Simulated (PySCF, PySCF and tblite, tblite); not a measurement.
# C5H8F4: telling isomers apart by computed NMR, part 4 of 4

PySCF and tblite. Atoms count from 0. The steps go on from the part before.

## (16) Shieldings, isomer B, conformer 3: wB97X-D/pcSseg-1 in cyclohexane

What the job is given:

```
{"job": {"xc": "wB97X-D", "basis": "pcSseg-1", "solvent": "cyclohexane", "kind": "nmr", "pop": false}, "charge": 0, "multiplicity": 1}
C      2.537240     0.258063     0.137607
C      1.288015    -0.583441     0.345215
F      1.227232    -1.006566     1.646765
C      0.010811     0.208362    -0.009152
F      0.018910     1.423529     0.589382
F      0.072169     0.472874    -1.351787
C     -1.330946    -0.514045     0.238619
C     -2.512896     0.392520    -0.065632
F     -1.397565    -0.939933     1.538917
H      2.504170     1.129935     0.786787
H      3.414425    -0.333864     0.383749
H      2.594883     0.580600    -0.897984
H      1.299789    -1.487187    -0.280015
H     -1.340260    -1.415801    -0.389458
H     -2.487216     1.261309     0.587886
H     -2.468571     0.717790    -1.100957
H     -3.437187    -0.152113     0.105546
```

Log:

```text
coarse grid: 14736 points
cycle   1  E = -594.2296589448  dE =  1.287e+00  |g| = 1.036e+00  |ddm| = 3.390e+00
cycle   2  E = -594.1833344567  dE =  4.632e-02  |g| = 1.255e+00  |ddm| = 1.209e+00
cycle   3  E = -594.4155545921  dE = -2.322e-01  |g| = 5.536e-02  |ddm| = 6.442e-01
cycle   4  E = -594.4160725637  dE = -5.180e-04  |g| = 2.481e-02  |ddm| = 4.907e-02
cycle   5  E = -594.4161937798  dE = -1.212e-04  |g| = 6.510e-03  |ddm| = 2.332e-02
cycle   6  E = -594.4162014907  dE = -7.711e-06  |g| = 2.314e-03  |ddm| = 5.545e-03
final grid: 145432 points
cycle   7  E = -594.4991557406  dE = -1.977e-04  |g| = 1.123e-02  |ddm| = 4.841e-02
cycle   8  E = -594.4991532161  dE =  2.524e-06  |g| = 1.259e-02  |ddm| = 1.298e-02
cycle   9  E = -594.4991742058  dE = -2.099e-05  |g| = 6.025e-04  |ddm| = 6.019e-03
cycle  10  E = -594.4991742859  dE = -8.012e-08  |g| = 3.484e-04  |ddm| = 1.098e-03
cycle  11  E = -594.4991743111  dE = -2.515e-08  |g| = 4.954e-05  |ddm| = 3.357e-04
cycle  12  E = -594.4991743116  dE = -5.364e-10  |g| = 2.838e-05  |ddm| = 8.481e-05
converged SCF energy = -594.4991743116

GIAO shielding tensors (ppm)
atom      isotropic    diamagn.    paramagn.     s11        s22        s33       span
  0 C      170.563     246.991     -76.428    154.949    169.503    187.238     32.289
  1 C       92.456     243.579    -151.123     62.209     81.433    133.727     71.517
  2 F      400.556     473.987     -73.431    367.200    399.840    434.628     67.428
  3 C       63.762     247.146    -183.385     56.908     58.526     75.851     18.943
  4 F      337.226     477.523    -140.297    244.866    353.155    413.657    168.791
  5 F      314.053     478.008    -163.955    221.557    338.325    382.278    160.721
  6 C       92.449     243.585    -151.136     62.211     81.428    133.709     71.498
  7 C      170.582     246.999     -76.417    154.994    169.504    187.246     32.252
  8 F      400.615     473.991     -73.376    367.290    399.902    434.652     67.362
  9 H       29.815      29.248       0.566     25.274     29.507     34.663      9.389
 10 H       30.164      27.144       3.020     25.993     27.489     37.010     11.017
 11 H       30.360      29.192       1.168     25.307     29.328     36.445     11.138
 12 H       26.772      30.776      -4.005     25.116     26.317     28.882      3.766
 13 H       26.774      30.786      -4.012     25.116     26.324     28.882      3.766
 14 H       29.818      29.258       0.560     25.279     29.503     34.671      9.392
 15 H       30.362      29.207       1.155     25.308     29.334     36.443     11.136
 16 H       30.167      27.164       3.004     25.996     27.492     37.014     11.017
```

Wall time 40 s (1 thread of Arm Neoverse V1, shared host); peak memory 1.1 GiB.

Key values: HOMO -10.93 eV, LUMO 3.22 eV; dipole 2.55 D.

## (17) Single-point energy, isomer B, conformer 3: BLYP/pcseg-1 in cyclohexane

The job, as its differences from that of step 16:

```diff
@@ -1,2 +1,2 @@
-{"job": {"xc": "wB97X-D", "basis": "pcSseg-1", "solvent": "cyclohexane", "kind": "nmr", "pop": false}, "charge": 0, "multiplicity": 1}
+{"job": {"xc": "BLYP", "basis": "pcseg-1", "solvent": "cyclohexane", "kind": "sp"}, "charge": 0, "multiplicity": 1}
 C      2.537240     0.258063     0.137607
```

Log:

```text
coarse grid: 14736 points
cycle   1  E = -594.2093024055  dE =  8.961e-01  |g| = 9.088e-01  |ddm| = 3.980e+00
cycle   2  E = -593.8499313303  dE =  3.594e-01  |g| = 1.717e+00  |ddm| = 2.056e+00
cycle   3  E = -594.3568254756  dE = -5.069e-01  |g| = 1.653e-01  |ddm| = 1.358e+00
cycle   4  E = -594.3624592904  dE = -5.634e-03  |g| = 6.204e-02  |ddm| = 1.829e-01
cycle   5  E = -594.3632933611  dE = -8.341e-04  |g| = 1.278e-02  |ddm| = 5.498e-02
cycle   6  E = -594.3633208763  dE = -2.752e-05  |g| = 6.570e-03  |ddm| = 1.646e-02
cycle   7  E = -594.3633277747  dE = -6.898e-06  |g| = 1.538e-03  |ddm| = 5.964e-03
final grid: 145432 points
cycle   8  E = -594.4732491346  dE = -5.297e-05  |g| = 1.528e-02  |ddm| = 4.096e-02
cycle   9  E = -594.4731428296  dE =  1.063e-04  |g| = 2.864e-02  |ddm| = 3.135e-02
cycle  10  E = -594.4732939620  dE = -1.511e-04  |g| = 2.090e-03  |ddm| = 2.098e-02
cycle  11  E = -594.4732948573  dE = -8.952e-07  |g| = 3.403e-04  |ddm| = 1.970e-03
cycle  12  E = -594.4732948839  dE = -2.660e-08  |g| = 6.017e-05  |ddm| = 3.380e-04
cycle  13  E = -594.4732948845  dE = -6.551e-10  |g| = 2.987e-05  |ddm| = 8.142e-05
converged SCF energy = -594.4732948845
```

Wall time 9.4 s (1 thread of Arm Neoverse V1, shared host); peak memory 0.84 GiB.

In short: HOMO -7.18 eV, LUMO 0.42 eV; dipole 2.29 D.

## (18) Boltzmann average, isomer B: properties at wB97X-D/pcSseg-1 in cyclohexane

What the job is given:

```
{"job": {"study": "conf", "smiles": "C[C@H](F)C(F)(F)[C@@H](C)F", "search": {"seed": 6957, "n_embed": 200, "ff_keep": 30, "window": 2.5, "nmax": 7, "temps": [250, 298.15, 350], "t_ref": 298.15, "order": 0.0005}, "level": {"nmr": {"xc": "wB97X-D", "basis": "pcSseg-1", "solvent": "cyclohexane"}, "sp": {"xc": "BLYP", "basis": "pcseg-1", "solvent": "cyclohexane"}, "change": "wB97X-D/pcSseg-1; solvent cyclohexane; energies BLYP/pcseg-1"}, "kind": "conf"}, "charge": 0, "multiplicity": 1}
C     -2.236004     0.053413     0.470544
C     -1.353293    -0.203751    -0.737519
F     -1.306913     0.917768    -1.536206
C      0.098834    -0.582196    -0.377910
F      0.080045    -1.525063     0.600692
F      0.664967    -1.208802    -1.451548
C      1.024333     0.589469     0.004027
C      2.406681     0.104311     0.403958
F      0.458419     1.284599     1.047288
H     -2.265729    -0.832828     1.097056
H     -1.855735     0.890362     1.048936
H     -3.240791     0.288145     0.129548
H     -1.758696    -1.009967    -1.364026
H      1.060954     1.277332    -0.850077
H      2.861249    -0.429273    -0.425427
H      3.024573     0.957787     0.668434
H      2.330109    -0.559275     1.262319
```

Log:

```text
conformer  sym    E(xTB)   E(DFT)   G(298.15 K)  weight  dipole/D
    1     C1      0.000    0.000    0.000   0.8368    0.288
    2     C1      1.677    1.047    1.036   0.1457    2.698
    3     Cs      2.714    2.674    2.293   0.0175    2.290

mean shielding (ppm) by class
class atoms           250 K   298.15 K      350 K
  0 C  0,7            169.8    169.809    169.821
  1 C  1,6           93.149     93.157      93.16
  2 F  2,8          404.328    404.433     404.51
  3 C  3             60.318     60.323     60.344
  4 F  4            327.393    327.315    327.293
  5 F  5            308.225    309.091    309.912
  6 H  9,10,11       30.116     30.118     30.119
  7 H  12,13         26.511     26.524     26.536
```

Against the first level, at 298 K (shieldings, ppm; largest changes first):

```csv
atoms,PBE0/pcSseg-1,wB97X-D/pcSseg-1 in cyclohexane,change
F5,303.3,309.1,+5.8
"F2, F8",398.8,404.4,+5.6
F4,324.1,327.3,+3.2
C3,60.8,60.3,-0.5
"C0, C7",170.1,169.8,-0.3
"C1, C6",93.4,93.2,-0.3
"H12, H13",26.46,26.52,+0.06
"H9, H10, H11 and 3 more",30.07,30.12,+0.05
```

Weights: from PBE0/pcSseg-1 energies 1: 89 %, 2: 10 %, 3: 1 %; from BLYP/pcseg-1 in cyclohexane energies 1: 84 %, 2: 15 %, 3: 2 % (with a dispersion term where the level has one and the same thermal terms, so they don't follow from the SCF energies alone).

## (19) Assigning the signals

What the job is given:

```
{"job": {"study": "set", "relation": "diastereomers", "members": [{"smiles": "[CH3:1][C@H:2]([F:3])[C:4]([F:5])([F:6])[C@H:7]([CH3:8])[F:9]"}, {"smiles": "[CH3:1][C@@H:2]([F:3])[C:4]([F:5])([F:6])[C@H:7]([CH3:8])[F:9]"}], "charge": 0, "search": {"seed": 6957, "n_embed": 200, "ff_keep": 30, "window": 2.5, "nmax": 7, "temps": [250, 298.15, 350], "t_ref": 298.15, "order": 0.0005}, "level": {"nmr": {"xc": "PBE0", "basis": "pcSseg-1"}}, "dp4": {"C": [2.5, 10], "H": [0.12, 10]}, "second_levels": [{"nmr": {"xc": "wB97X-D", "basis": "pcSseg-1", "solvent": "cyclohexane"}, "wide": true, "sp": {"xc": "BLYP", "basis": "pcseg-1", "solvent": "cyclohexane"}, "change": "wB97X-D/pcSseg-1; solvent cyclohexane; energies BLYP/pcseg-1"}], "kind": "set"}, "charge": 0, "multiplicity": 1}
C      2.445879     0.742646    -0.034309
C      1.361747    -0.318189     0.013868
F      1.467990    -1.152080    -1.077081
C     -0.051360     0.294742     0.002401
F     -0.176118     1.197024    -1.008799
F     -0.209682     1.018326     1.144138
C     -1.176071    -0.747700    -0.140903
C     -2.552921    -0.135531     0.040350
F     -0.965969    -1.725138     0.806381
H      3.421115     0.264223    -0.034588
H      2.340632     1.336545    -0.939234
H      2.359020     1.389445     0.833881
H      1.445100    -0.953443     0.904578
H     -1.064183    -1.229799    -1.120133
H     -2.630998     0.312367     1.028337
H     -2.712589     0.628145    -0.715234
H     -3.308589    -0.909551    -0.059864
```

Log:

```text
isomer  G rel   conformers  SMILES
A     0.000      2   C[C@H](F)C(F)(F)[C@H](C)F
B     0.342      3   C[C@H](F)C(F)(F)[C@@H](C)F

signals of isomer B at the second level: probabilities [0.21162, 0.78838]
```

The 2 candidates (diastereomers), with energies and dipoles from their ensembles above, at 298 K; shieldings at PBE0/pcSseg-1:

```csv
isomer,SMILES,conformers,ΔE,ΔG,μ rms (D)
A,C[C@H](F)C(F)(F)[C@H](C)F,2,0.00,0.00,0.47
B,C[C@H](F)C(F)(F)[C@@H](C)F,3,1.04,0.34,0.92
```

Energies in kcal/mol.

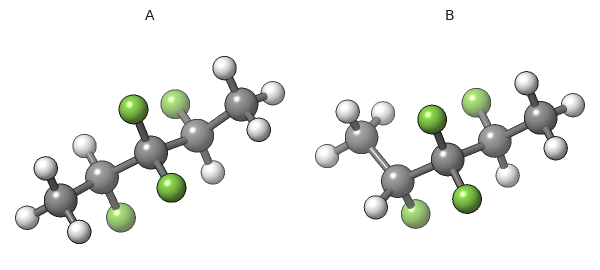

The leading conformer of each candidate.

The signals of isomer B, computed at a second level (wB97X-D/pcSseg-1 in cyclohexane), stand in for a spectrum. The test takes 5 C values, 4 H values (hydrogens on carbon alone). Each candidate's shieldings are matched to them by assigned atoms (like hydrogens of one group may swap) by a straight-line fit, or by a shift alone where signals are few or close (slope 1; a small slope inflates the errors), and the errors are weighed by Student-t tails (C: width 2.5 ppm, H: width 0.12 ppm).

```csv
candidate,C slope,C mean error,C largest,H slope,H mean error,H largest,P(C),P(H),P(all)
A,1.00,0.8,1.4,1.00,0.00,0.00,21.2,50.0,21.2
B,1.00,0.1,0.1,1.00,0.00,0.00,78.8,50.0,78.8
```

Errors in ppm, probabilities in per cent.

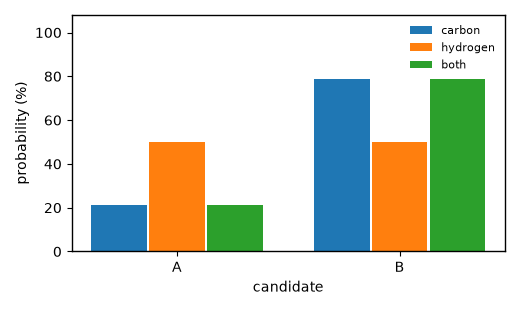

Probabilities for the signals of isomer B.

## (20) Summary of results

The summary covers parts 1 to 4.

```
                                      quantity                                                value
                          conformers, isomer A  2; the first in weight is no. 1 (C2), 96 % at 298 K
             root-mean-square dipole, isomer A                                               0.47 D
 averaged 13C shifts, isomer A (PBE0/pcSseg-1)                                125.5, 90.3, 14.9 ppm
  averaged 1H shifts, isomer A (PBE0/pcSseg-1)                                       5.22, 1.62 ppm
 averaged 19F shifts, isomer A (PBE0/pcSseg-1)                                   -153.9, -228.9 ppm
                          conformers, isomer B  3; the first in weight is no. 1 (C1), 89 % at 298 K
             root-mean-square dipole, isomer B                                               0.92 D
 averaged 13C shifts, isomer B (PBE0/pcSseg-1)                                126.1, 93.5, 16.8 ppm
  averaged 1H shifts, isomer B (PBE0/pcSseg-1)                                       5.25, 1.65 ppm
 averaged 19F shifts, isomer B (PBE0/pcSseg-1)                           -132.4, -153.1, -227.9 ppm
                         lowest in free energy             A, B, within 0.5 kcal/mol of one another
signals of B (wB97X-D/pcSseg-1 in cyclohexane)                                     best fit B, 79 %
```

In words: Conformer 1 leads for isomer A with 96 % at 298 K, and its share goes from 98 % at 250 K to 94 % at 350 K. Conformer 1 leads for isomer B with 89 % at 298 K, and its share goes from 92 % at 250 K to 85 % at 350 K. Among conformers of isomer B over 5 %, H12, H13 differ by 0.29 ppm, while the average moves by 0.02 ppm from 250 to 350 K. Between PBE0/pcSseg-1 and wB97X-D/pcSseg-1 in cyclohexane, F5 of isomer B changes most, by 5.8 ppm of raw shielding; the energies behind both averages, dispersion terms included where typed, rank the same conformer first. The test names the right isomer, B, with 79 %, which is no clear verdict. The stand-in spectrum is computed, so it shares geometries and errors with the candidates; a measured one would test harder.
